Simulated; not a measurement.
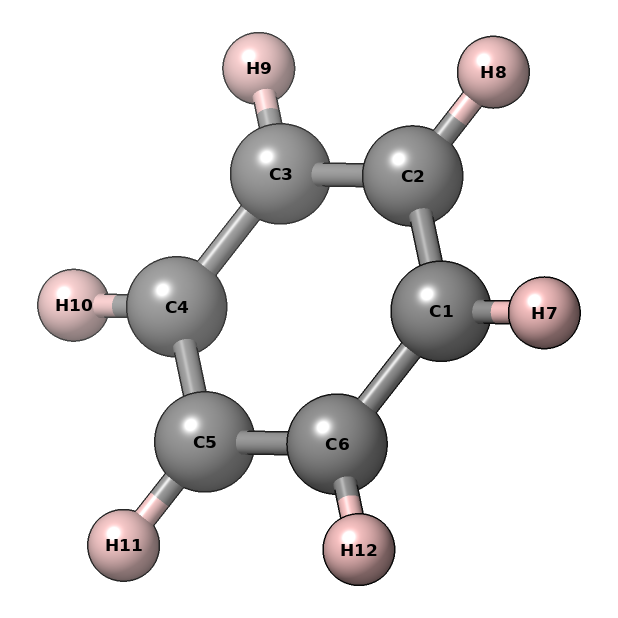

The picture comes from a calculation with the program.

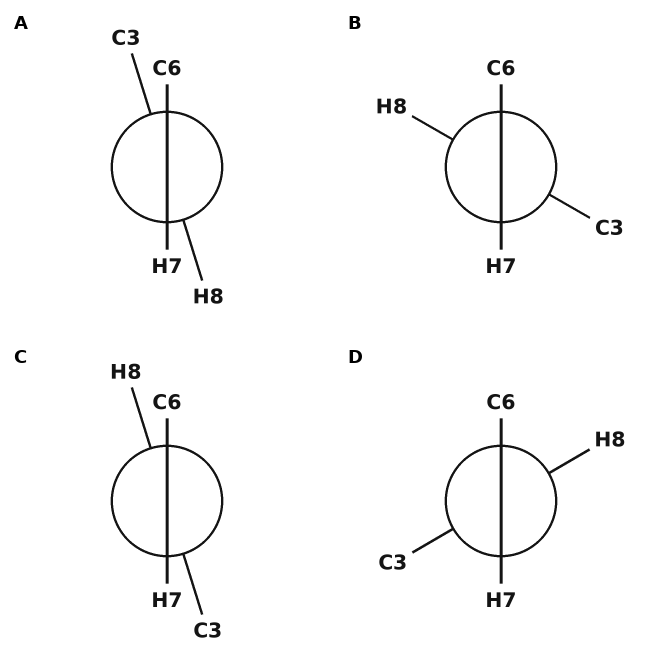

Depth is shown by fading: the farther an atom, the more it takes the colour of the background. Bonds that would overlap in a projection are set slightly apart. State: charge +1, doublet. Geometry: a fixed input geometry, not necessarily a minimum.

> Which Newman projection shows the view along C1–C2, with C1 in front?

A. The torsion angle C6–C1–C2–C3 is 0°, synperiplanar (eclipsed).
